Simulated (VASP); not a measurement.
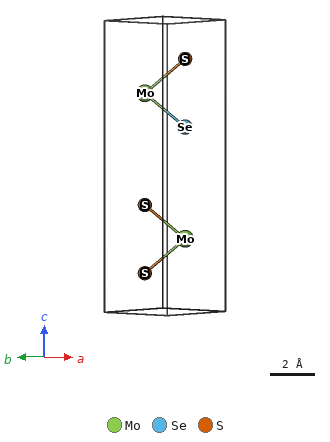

Figure 1. The structure as given in the input (ball-and-stick view of the cell of the calculation, seen at an oblique angle). Near neighbours in the crystal (not all of them lie inside the picture): Mo has 6 S at 2.44 Å; Mo has 3 S at 2.44 Å and 3 Se at 2.44 Å; Se has 3 Mo at 2.44 Å; S has 3 Mo at 2.44 Å.

# Geometry relaxation of Mo$_{2}$SeS$_{3}$ (part 1 of 6)

- system: Mo$_{2}$SeS$_{3}$ (P3m1, 6 atoms in the cell)
- method: Kohn-Sham DFT of a periodic cell, PBEsol with D3(BJ), VASP PAW PBE potentials, recommended, no spin polarisation (VASP 6.6.1)

## OSZICAR
```
N       E                     dE             d eps       ncg     rms          rms(c)
DAV:   1     0.222581075036E+03    0.22258E+03   -0.19112E+04  1903   0.759E+02
DAV:   2    -0.363056631687E+02   -0.25889E+03   -0.25208E+03  1918   0.254E+02
DAV:   3    -0.478506020128E+02   -0.11545E+02   -0.11486E+02  1882   0.486E+01
DAV:   4    -0.480874029191E+02   -0.23680E+00   -0.23633E+00  1843   0.673E+00
DAV:   5    -0.480946234640E+02   -0.72205E-02   -0.72148E-02  1904   0.985E-01    0.387E+01
DAV:   6    -0.458343314070E+02    0.22603E+01   -0.22248E+01  1648   0.244E+01    0.144E+01
DAV:   7    -0.454833684992E+02    0.35096E+00   -0.10843E+01  1681   0.151E+01    0.956E+00
DAV:   8    -0.450256641640E+02    0.45770E+00   -0.19726E+00  1987   0.736E+00    0.297E+00
DAV:   9    -0.450384142469E+02   -0.12750E-01   -0.23091E-01  1889   0.216E+00    0.149E+00
DAV:  10    -0.450291506312E+02    0.92636E-02   -0.46858E-02  1913   0.109E+00    0.543E-01
DAV:  11    -0.450291070419E+02    0.43589E-04   -0.93097E-03  1876   0.483E-01    0.166E-01
DAV:  12    -0.450289479437E+02    0.15910E-03   -0.11316E-03  1969   0.167E-01    0.782E-02
DAV:  13    -0.450289473530E+02    0.59068E-06   -0.84940E-05  1777   0.424E-02    0.405E-02
DAV:  14    -0.450289617077E+02   -0.14355E-04   -0.65330E-05  1833   0.394E-02    0.101E-02
DAV:  15    -0.450289646732E+02   -0.29655E-05   -0.45913E-06  1721   0.100E-02    0.108E-02
DAV:  16    -0.450289659675E+02   -0.12944E-05   -0.13043E-06  1683   0.515E-03    0.476E-03
DAV:  17    -0.450289658283E+02    0.13918E-06   -0.63976E-07  1666   0.429E-03    0.120E-03
DAV:  18    -0.450289658628E+02   -0.34415E-07   -0.99837E-08  1281   0.151E-03
   1 F= -.47103714E+02 E0= -.47103714E+02  d E =-.471037E+02
       N       E                     dE             d eps       ncg     rms          rms(c)
DAV:   1    -0.146446466602E+03   -0.10142E+03   -0.36195E+03  1551   0.466E+02    0.296E+02
DAV:   2    -0.397907853584E+02    0.10666E+03   -0.34024E+02  1532   0.170E+02    0.430E+01
DAV:   3    -0.250404087841E+02    0.14750E+02   -0.33263E+01  1768   0.444E+01    0.326E+01
DAV:   4    -0.227819225254E+02    0.22585E+01   -0.47441E+00  1724   0.137E+01    0.247E+01
DAV:   5    -0.223115076224E+02    0.47041E+00   -0.13139E+00  1747   0.821E+00    0.140E+01
DAV:   6    -0.222811025717E+02    0.30405E-01   -0.21338E-01  1771   0.330E+00    0.488E+00
DAV:   7    -0.222852417438E+02   -0.41392E-02   -0.44512E-02  1733   0.159E+00    0.119E+00
DAV:   8    -0.222849682555E+02    0.27349E-03   -0.31291E-03  1810   0.410E-01    0.453E-01
DAV:   9    -0.222850225554E+02   -0.54300E-04   -0.29338E-04  1779   0.122E-01    0.131E-01
DAV:  10    -0.222850093822E+02    0.13173E-04   -0.64651E-05  1817   0.450E-02    0.368E-02
DAV:  11    -0.222850091203E+02    0.26190E-06   -0.44858E-06  1757   0.150E-02    0.185E-02
DAV:  12    -0.222850102523E+02   -0.11319E-05   -0.66917E-07  1665   0.554E-03    0.784E-03
DAV:  13    -0.222850101159E+02    0.13638E-06   -0.21515E-07  1373   0.310E-03    0.126E-03
DAV:  14    -0.222850101993E+02   -0.83419E-07   -0.25806E-08  1073   0.118E-03
   2 F= -.26085714E+02 E0= -.26085714E+02  d E =0.210180E+02
       N       E                     dE             d eps       ncg     rms          rms(c)
DAV:   1    -0.155692110838E+03   -0.13341E+03   -0.27771E+03  1539   0.444E+02    0.112E+02
DAV:   2    -0.791775215769E+02    0.76515E+02   -0.89904E+02  1907   0.190E+02    0.103E+02
DAV:   3    -0.543545355532E+02    0.24823E+02   -0.75769E+01  1764   0.416E+01    0.753E+01
DAV:   4    -0.480541463991E+02    0.63004E+01   -0.17112E+01  1772   0.182E+01    0.624E+01
DAV:   5    -0.473599397846E+02    0.69421E+00   -0.45217E+00  1748   0.102E+01    0.367E+01
DAV:   6    -0.463473519516E+02    0.10126E+01   -0.90588E+00  1589   0.135E+01    0.113E+01
DAV:   7    -0.462426497944E+02    0.10470E+00   -0.64677E-01  1804   0.363E+00    0.987E+00
DAV:   8    -0.461889338338E+02    0.53716E-01   -0.35000E-01  1769   0.287E+00    0.251E+00
DAV:   9    -0.461495257889E+02    0.39408E-01   -0.30951E-01  1833   0.256E+00    0.348E+00
DAV:  10    -0.461369450576E+02    0.12581E-01   -0.22573E-02  1824   0.786E-01    0.232E+00
DAV:  11    -0.461341334581E+02    0.28116E-02   -0.30343E-03  1921   0.235E-01    0.204E+00
DAV:  12    -0.461206776719E+02    0.13456E-01   -0.14242E-02  1971   0.770E-01    0.122E+00
DAV:  13    -0.461131475428E+02    0.75301E-02   -0.27331E-02  1996   0.101E+00    0.571E-01
DAV:  14    -0.461135200154E+02   -0.37247E-03   -0.45028E-03  1692   0.269E-01    0.373E-01
DAV:  15    -0.461129047798E+02    0.61524E-03   -0.73983E-04  2012   0.234E-01    0.153E-01
DAV:  16    -0.461126624033E+02    0.24238E-03   -0.13751E-03  2157   0.306E-01    0.241E-01
DAV:  17    -0.461125990477E+02    0.63356E-04   -0.34105E-04  1740   0.899E-02    0.147E-01
DAV:  18    -0.461125878769E+02    0.11171E-04   -0.95379E-05  2130   0.798E-02    0.652E-02
DAV:  19    -0.461125811062E+02    0.67707E-05   -0.42140E-05  1705   0.335E-02    0.520E-02
DAV:  20    -0.461125794001E+02    0.17060E-05   -0.45571E-06  1708   0.102E-02    0.459E-02
DAV:  21    -0.461125761568E+02    0.32433E-05   -0.36246E-06  2164   0.143E-02    0.326E-02
DAV:  22    -0.461125748665E+02    0.12903E-05   -0.50696E-06  1836   0.118E-02    0.165E-02
DAV:  23    -0.461125748487E+02    0.17832E-07   -0.76247E-07  1800   0.492E-03
   3 F= -.48430186E+02 E0= -.48430186E+02  d E =-.132647E+01
       N       E                     dE             d eps       ncg     rms          rms(c)
DAV:   1    -0.462038530706E+02   -0.91278E-01   -0.25687E+00  1579   0.127E+01    0.401E+00
DAV:   2    -0.461258441054E+02    0.78009E-01   -0.48075E-01  1669   0.452E+00    0.993E-01
DAV:   3    -0.461123343871E+02    0.13510E-01   -0.73473E-02  1732   0.120E+00    0.457E-01
DAV:   4    -0.461101382064E+02    0.21962E-02   -0.10473E-02  1743   0.625E-01    0.272E-01
DAV:   5    -0.461100678647E+02    0.70342E-04   -0.20350E-03  1885   0.268E-01    0.277E-01
DAV:   6    -0.461100489977E+02    0.18867E-04   -0.72847E-04  1754   0.120E-01    0.502E-02
DAV:   7    -0.461100566991E+02   -0.77015E-05   -0.10212E-04  1797   0.596E-02    0.241E-02
DAV:   8    -0.461100585955E+02   -0.18964E-05   -0.62331E-06  1817   0.157E-02    0.128E-02
DAV:   9    -0.461100594865E+02   -0.89096E-06   -0.84322E-07  1682   0.494E-03    0.254E-03
DAV:  10    -0.461100595532E+02   -0.66721E-07   -0.21297E-07  1392   0.241E-03
   4 F= -.48462606E+02 E0= -.48462606E+02  d E =-.135889E+01
       N       E                     dE             d eps       ncg     rms          rms(c)
DAV:   1    -0.461113922330E+02   -0.13327E-02   -0.31670E-01  1600   0.446E+00    0.141E+00
DAV:   2    -0.461017685517E+02    0.96237E-02   -0.60635E-02  1705   0.160E+00    0.353E-01
DAV:   3    -0.461000699842E+02    0.16986E-02   -0.93798E-03  1716   0.432E-01    0.165E-01
DAV:   4    -0.460998081730E+02    0.26181E-03   -0.12876E-03  1719   0.219E-01    0.908E-02
DAV:   5    -0.460998089231E+02   -0.75002E-06   -0.26918E-04  1863   0.967E-02    0.962E-02
DAV:   6    -0.460998197118E+02   -0.10789E-04   -0.86175E-05  1812   0.415E-02    0.175E-02
DAV:   7    -0.460998233304E+02   -0.36186E-05   -0.11422E-05  1775   0.199E-02    0.897E-03
DAV:   8    -0.460998240664E+02   -0.73602E-06   -0.67677E-07  1810   0.515E-03    0.503E-03
DAV:   9    -0.460998244213E+02   -0.35490E-06   -0.97214E-08  1222   0.170E-03    0.978E-04
DAV:  10    -0.460998244467E+02   -0.25369E-07   -0.25779E-08  1122   0.913E-04
   5 F= -.48464759E+02 E0= -.48464759E+02  d E =-.136105E+01
       N       E                     dE             d eps       ncg     rms          rms(c)
DAV:   1    -0.464231970395E+02   -0.32337E+00   -0.25309E+02  1488   0.103E+02    0.112E+01
DAV:   2    -0.465304958490E+02   -0.10730E+00   -0.14536E+01  1807   0.222E+01    0.442E+00
DAV:   3    -0.463843991205E+02    0.14610E+00   -0.78650E-01  1962   0.396E+00    0.332E+00
DAV:   4    -0.463633515898E+02    0.21048E-01   -0.17254E-01  1810   0.232E+00    0.287E+00
DAV:   5    -0.463503521907E+02    0.12999E-01   -0.10287E-01  1946   0.147E+00    0.134E+00
DAV:   6    -0.463477618648E+02    0.25903E-02   -0.21058E-02  1802   0.719E-01    0.676E-01
DAV:   7    -0.463478245292E+02   -0.62664E-04   -0.38744E-03  1925   0.316E-01    0.279E-01
DAV:   8    -0.463478193055E+02    0.52237E-05   -0.95608E-04  1805   0.156E-01    0.608E-02
DAV:   9    -0.463478207820E+02   -0.14765E-05   -0.11588E-04  1924   0.655E-02    0.297E-02
DAV:  10    -0.463478197516E+02    0.10304E-05   -0.10985E-05  1813   0.155E-02    0.121E-02
DAV:  11    -0.463478197396E+02    0.11999E-07   -0.18083E-06  1621   0.741E-03    0.291E-03
DAV:  12    -0.463478197434E+02   -0.37635E-08   -0.23897E-07  1320   0.282E-03
   6 F= -.48841012E+02 E0= -.48841012E+02  d E =-.376252E+00
       N       E                     dE             d eps       ncg     rms          rms(c)
DAV:   1    -0.465974775623E+02   -0.24966E+00   -0.36912E+01  1488   0.400E+01    0.379E+00
DAV:   2    -0.465707869681E+02    0.26691E-01   -0.16913E+00  1809   0.816E+00    0.150E+00
DAV:   3    -0.465485378986E+02    0.22249E-01   -0.72236E-02  1958   0.142E+00    0.794E-01
DAV:   4    -0.465445152283E+02    0.40227E-02   -0.21934E-02  1687   0.867E-01    0.737E-01
DAV:   5    -0.465438374274E+02    0.67780E-03   -0.22106E-03  1928   0.262E-01    0.408E-01
DAV:   6    -0.465435999968E+02    0.23743E-03   -0.13747E-03  1896   0.199E-01    0.111E-01
DAV:   7    -0.465435818573E+02    0.18139E-04   -0.28397E-04  1879   0.959E-02    0.378E-02
DAV:   8    -0.465435788972E+02    0.29601E-05   -0.35432E-05  1780   0.270E-02    0.194E-02
DAV:   9    -0.465435753431E+02    0.35541E-05   -0.71300E-06  1937   0.146E-02    0.583E-03
DAV:  10    -0.465435750333E+02    0.30986E-06   -0.13008E-06  1855   0.605E-03    0.378E-03
DAV:  11    -0.465435750789E+02   -0.45679E-07   -0.16988E-07  1287   0.234E-03
   7 F= -.48987875E+02 E0= -.48987875E+02  d E =-.523115E+00
       N       E                     dE             d eps       ncg     rms          rms(c)
DAV:   1    -0.468187984408E+02   -0.27522E+00   -0.60290E+01  1488   0.420E+01    0.831E+00
DAV:   2    -0.469182731795E+02   -0.99475E-01   -0.28469E+00  1817   0.832E+00    0.418E+00
DAV:   3    -0.469022518066E+02    0.16021E-01   -0.73006E-02  1842   0.160E+00    0.276E+00
DAV:   4    -0.468982575245E+02    0.39943E-02   -0.47541E-02  1783   0.106E+00    0.602E-01
DAV:   5    -0.468969072975E+02    0.13502E-02   -0.15579E-02  1812   0.621E-01    0.257E-01
DAV:   6    -0.468966258360E+02    0.28146E-03   -0.11714E-03  1825   0.194E-01    0.169E-01
DAV:   7    -0.468965807988E+02    0.45037E-04   -0.24275E-04  1827   0.826E-02    0.628E-02
DAV:   8    -0.468965694666E+02    0.11332E-04   -0.88479E-05  1930   0.444E-02    0.232E-02
DAV:   9    -0.468965677949E+02    0.16718E-05   -0.17617E-05  1829   0.206E-02    0.102E-02
DAV:  10    -0.468965674339E+02    0.36097E-06   -0.30251E-06  1666   0.744E-03    0.502E-03
DAV:  11    -0.468965672897E+02    0.14418E-06   -0.31014E-07  1602   0.313E-03    0.322E-03
DAV:  12    -0.468965671093E+02    0.18040E-06   -0.80123E-08  1229   0.144E-03    0.185E-03
DAV:  13    -0.468965672064E+02   -0.97102E-07   -0.21220E-08  1115   0.807E-04
   8 F= -.49338676E+02 E0= -.49338676E+02  d E =-.350801E+00
       N       E                     dE             d eps       ncg     rms          rms(c)
DAV:   1    -0.468965497112E+02    0.17398E-04   -0.95143E-03  1516   0.524E-01    0.110E-01
DAV:   2    -0.468965654177E+02   -0.15707E-04   -0.41411E-04  1810   0.979E-02    0.443E-02
DAV:   3    -0.468965611148E+02    0.43029E-05   -0.10956E-05  1858   0.201E-02    0.237E-02
DAV:   4    -0.468965615896E+02   -0.47482E-06   -0.89190E-06  1822   0.142E-02    0.783E-03
DAV:   5    -0.468965612140E+02    0.37556E-06   -0.20189E-06  1612   0.691E-03    0.249E-03
DAV:   6    -0.468965613456E+02   -0.13158E-06   -0.21254E-07  1372   0.259E-03    0.144E-03
DAV:   7    -0.468965615558E+02   -0.21018E-06   -0.38967E-08  1101   0.108E-03    0.320E-04
DAV:   8    -0.468965616173E+02   -0.61493E-07   -0.87329E-09   968   0.528E-04
   9 F= -.49338696E+02 E0= -.49338696E+02  d E =-.350821E+00
       N       E                     dE             d eps       ncg     rms          rms(c)
DAV:   1    -0.483306375322E+02   -0.14341E+01   -0.47279E+01  1510   0.470E+01    0.102E+01
DAV:   2    -0.473276046695E+02    0.10030E+01   -0.92390E+00  1630   0.177E+01    0.555E+00
DAV:   3    -0.470837552636E+02    0.24385E+00   -0.12169E+00  1705   0.493E+00    0.154E+00
DAV:   4    -0.470516062703E+02    0.32149E-01   -0.17208E-01  1785   0.230E+00    0.129E+00
DAV:   5    -0.470484761172E+02    0.31302E-02   -0.18645E-02  1694   0.879E-01    0.947E-01
DAV:   6    -0.470469619940E+02    0.15141E-02   -0.83286E-03  1841   0.469E-01    0.164E-01
DAV:   7    -0.470469207228E+02    0.41271E-04   -0.12686E-03  1863   0.172E-01    0.570E-02
DAV:   8    -0.470469131521E+02    0.75707E-05   -0.24685E-04  1855   0.793E-02    0.332E-02
DAV:   9    -0.470469078829E+02    0.52692E-05   -0.25751E-05  1927   0.293E-02    0.174E-02
DAV:  10    -0.470469079834E+02   -0.10049E-06   -0.38882E-06  1956   0.997E-03    0.801E-03
DAV:  11    -0.470469081767E+02   -0.19333E-06   -0.49560E-07  1577   0.321E-03    0.402E-03
DAV:  12    -0.470469086866E+02   -0.50985E-06   -0.11491E-07  1116   0.207E-03    0.897E-04
DAV:  13    -0.470469086801E+02    0.65083E-08   -0.29941E-08  1143   0.846E-04
  10 F= -.49605355E+02 E0= -.49605355E+02  d E =-.266659E+00
       N       E                     dE             d eps       ncg     rms          rms(c)
DAV:   1    -0.476735710859E+02   -0.62666E+00   -0.23431E+01  1495   0.336E+01    0.738E+00
DAV:   2    -0.471774029553E+02    0.49617E+00   -0.47635E+00  1638   0.129E+01    0.401E+00
DAV:   3    -0.470496508381E+02    0.12775E+00   -0.63209E-01  1710   0.358E+00    0.104E+00
DAV:   4    -0.470328473304E+02    0.16804E-01   -0.90326E-02  1794   0.169E+00    0.872E-01
DAV:   5    -0.470314987815E+02    0.13485E-02   -0.86302E-03  1819   0.595E-01    0.663E-01
DAV:   6    -0.470308483782E+02    0.65040E-03   -0.38368E-03  1853   0.325E-01    0.115E-01
DAV:   7    -0.470308421890E+02    0.61893E-05   -0.65372E-04  1904   0.121E-01    0.293E-02
DAV:   8    -0.470308389955E+02    0.31934E-05   -0.10304E-04  1848   0.521E-02    0.180E-02
DAV:   9    -0.470308386541E+02    0.34139E-06   -0.67354E-06  1917   0.150E-02    0.109E-02
DAV:  10    -0.470308393753E+02   -0.72116E-06   -0.16106E-06  1690   0.609E-03    0.371E-03
DAV:  11    -0.470308394687E+02   -0.93461E-07   -0.86648E-08  1164   0.185E-03
  11 F= -.49674979E+02 E0= -.49674979E+02  d E =-.336283E+00
       N       E                     dE             d eps       ncg     rms          rms(c)
DAV:   1    -0.470411331935E+02   -0.10294E-01   -0.91514E-01  1495   0.671E+00    0.148E+00
DAV:   2    -0.470221268204E+02    0.19006E-01   -0.20020E-01  1630   0.267E+00    0.839E-01
DAV:   3    -0.470163299844E+02    0.57968E-02   -0.27742E-02  1712   0.758E-01    0.208E-01
DAV:   4    -0.470156536105E+02    0.67637E-03   -0.37265E-03  1770   0.334E-01    0.169E-01
DAV:   5    -0.470156166379E+02    0.36973E-04   -0.36882E-04  1754   0.122E-01    0.133E-01
DAV:   6    -0.470156047210E+02    0.11917E-04   -0.12744E-04  1886   0.572E-02    0.319E-02
DAV:   7    -0.470156067957E+02   -0.20747E-05   -0.38766E-05  1847   0.271E-02    0.743E-03
DAV:   8    -0.470156070175E+02   -0.22180E-06   -0.48633E-06  1854   0.113E-02    0.530E-03
DAV:   9    -0.470156074245E+02   -0.40698E-06   -0.21062E-07  1347   0.242E-03    0.184E-03
DAV:  10    -0.470156076245E+02   -0.20006E-06   -0.81410E-08  1157   0.184E-03    0.504E-04
DAV:  11    -0.470156076585E+02   -0.33973E-07   -0.13354E-08  1024   0.586E-04
  12 F= -.49677040E+02 E0= -.49677040E+02  d E =-.338345E+00
       N       E                     dE             d eps       ncg     rms          rms(c)
DAV:   1    -0.472235353825E+02   -0.20793E+00   -0.12648E+01  1488   0.230E+01    0.296E+00
DAV:   2    -0.471248426600E+02    0.98693E-01   -0.13217E+00  1744   0.657E+00    0.220E+00
DAV:   3    -0.470953732307E+02    0.29469E-01   -0.12177E-01  1871   0.178E+00    0.814E-01
DAV:   4    -0.470878766288E+02    0.74966E-02   -0.29870E-02  1718   0.904E-01    0.368E-01
DAV:   5    -0.470876055158E+02    0.27111E-03   -0.27881E-03  1956   0.301E-01    0.215E-01
DAV:   6    -0.470875186096E+02    0.86906E-04   -0.54377E-04  1851   0.124E-01    0.869E-02
DAV:   7    -0.470875105015E+02    0.81081E-05   -0.15282E-04  1847   0.598E-02    0.321E-02
DAV:   8    -0.470875054019E+02    0.50996E-05   -0.34023E-05  1853   0.266E-02    0.203E-02
DAV:   9    -0.470875047154E+02    0.68649E-06   -0.10047E-05  1884   0.188E-02    0.878E-03
DAV:  10    -0.470875042976E+02    0.41785E-06   -0.67466E-07  1625   0.481E-03    0.465E-03
DAV:  11    -0.470875041980E+02    0.99543E-07   -0.73187E-08  1150   0.140E-03
  13 F= -.49772243E+02 E0= -.49772243E+02  d E =-.952021E-01
       N       E                     dE             d eps       ncg     rms          rms(c)
DAV:   1    -0.472468588685E+02   -0.15935E+00   -0.14613E+01  1488   0.248E+01    0.318E+00
DAV:   2    -0.471340166885E+02    0.11284E+00   -0.15299E+00  1730   0.707E+00    0.236E+00
DAV:   3    -0.470996111531E+02    0.34406E-01   -0.14331E-01  1840   0.194E+00    0.839E-01
DAV:   4    -0.470910038276E+02    0.86073E-02   -0.34058E-02  1739   0.968E-01    0.389E-01
DAV:   5    -0.470906823631E+02    0.32146E-03   -0.31230E-03  1956   0.325E-01    0.229E-01
DAV:   6    -0.470905805558E+02    0.10181E-03   -0.61279E-04  1852   0.134E-01    0.971E-02
DAV:   7    -0.470905722896E+02    0.82663E-05   -0.19695E-04  1854   0.675E-02    0.364E-02
DAV:   8    -0.470905650312E+02    0.72583E-05   -0.45365E-05  1898   0.320E-02    0.205E-02
DAV:   9    -0.470905641173E+02    0.91390E-06   -0.10531E-05  1865   0.193E-02    0.899E-03
DAV:  10    -0.470905637525E+02    0.36487E-06   -0.63380E-07  1652   0.454E-03    0.502E-03
DAV:  11    -0.470905636283E+02    0.12417E-06   -0.59252E-08  1150   0.132E-03    0.320E-03
DAV:  12    -0.470905637234E+02   -0.95091E-07   -0.28783E-08  1045   0.891E-04
  14 F= -.49801227E+02 E0= -.49801227E+02  d E =-.124187E+00
       N       E                     dE             d eps       ncg     rms          rms(c)
DAV:   1    -0.470968783208E+02   -0.63147E-02   -0.22495E-01  1488   0.311E+00    0.423E-01
DAV:   2    -0.470951930994E+02    0.16852E-02   -0.23839E-02  1758   0.898E-01    0.307E-01
DAV:   3    -0.470945909050E+02    0.60219E-03   -0.23421E-03  1826   0.247E-01    0.111E-01
DAV:   4    -0.470944484462E+02    0.14246E-03   -0.66533E-04  1777   0.137E-01    0.552E-02
DAV:   5    -0.470944418971E+02    0.65492E-05   -0.50728E-05  1925   0.403E-02    0.298E-02
DAV:   6    -0.470944417263E+02    0.17079E-06   -0.75427E-06  1855   0.145E-02    0.146E-02
DAV:   7    -0.470944437550E+02   -0.20287E-05   -0.33360E-06  1751   0.827E-03    0.617E-03
DAV:   8    -0.470944443951E+02   -0.64009E-06   -0.61090E-07  1671   0.401E-03    0.360E-03
DAV:   9    -0.470944442645E+02    0.13055E-06   -0.15154E-07  1211   0.239E-03    0.228E-03
DAV:  10    -0.470944442689E+02   -0.43692E-08   -0.26067E-08   947   0.798E-04
```

The PBEsol+D3(BJ) cell relaxation behind this (6 atoms in its input) needed 4.5 min on one MPI rank of Intel Xeon 6975P-C (Granite Rapids). Launch command: `mpirun -np 1 vasp_std > vasp.out`. The host was shared, so the time is rough.
